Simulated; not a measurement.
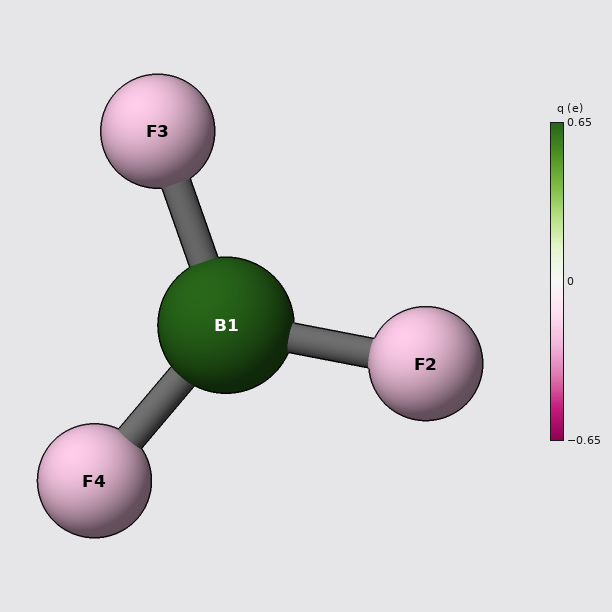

Atoms are coloured by their Mulliken charges. The computed structure is the end point of a PBE0-D4/def2-TZVP optimisation. Properties computed with RKS PBE0-D4/def2-TZVP.

Give the Mulliken charges atom by atom.

```
atom  value (e)
  B1       0.65
  F2      −0.22
  F3      −0.22
  F4      −0.22
```

Mulliken values depend strongly on the basis set and can even reverse the polarity of a bond.

Run time: the PBE0-D4/def2-TZVP vibrational analysis behind this (4 atoms in its input) took 7.5 s (wall time) on 4 threads of Arm Neoverse V1. The host was shared, so the time is rough. The program was a development build.
